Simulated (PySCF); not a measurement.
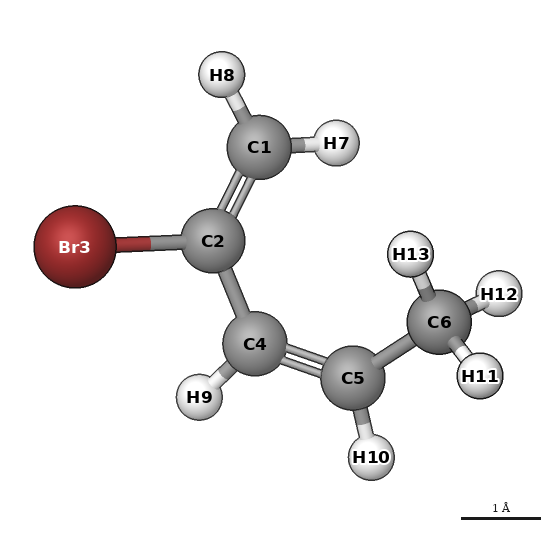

Orthographic view with a scale bar. The computed structure is the end point of a PBE0-D3(BJ)/def2-SVP optimisation. No frequency run is at hand to confirm it as a minimum.

Give an XYZ file in the frame of the picture: x to the right, y up, z towards the viewer, origin at the mean of the atomic positions.

```xyz
13
C5H7Br
C   -0.73   1.72  -0.24
C   -1.32   0.53  -0.09
Br  -3.07   0.46   0.65
C   -0.78  -0.78  -0.46
C    0.47  -1.22  -0.22
C    1.57  -0.50   0.49
H    0.25   1.78  -0.72
H   -1.21   2.65   0.07
H   -1.49  -1.46  -0.94
H    0.70  -2.23  -0.57
H    2.09  -1.19   1.18
H    2.33  -0.14  -0.22
H    1.20   0.36   1.06
```

The PBE0-D3(BJ)/def2-SVP geometry optimisation behind this (13 atoms in its input) took 55 s of wall time on one thread (processor not recorded).
